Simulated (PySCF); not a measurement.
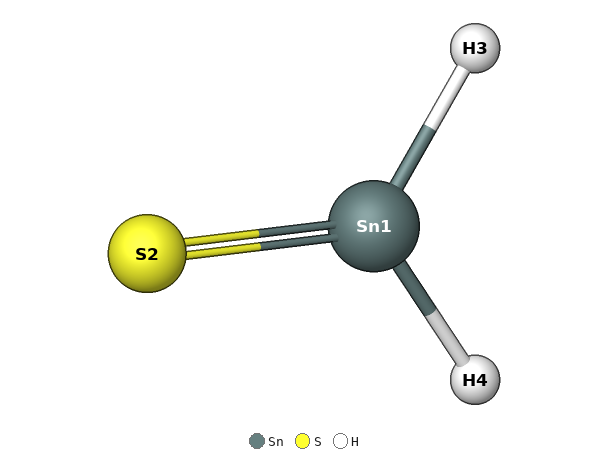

Numbered structure. The computed structure is the end point of a PBE0/def2-TZVP with core potentials optimisation.

Estimate the angles S2–Sn1–H3, H3–Sn1–H4.

```
    angle  degrees
S2–Sn1–H3    125.1
H3–Sn1–H4    109.7
```

Run time: the run behind this (4 atoms in its input) took 15 s on 4 threads (processor not recorded).
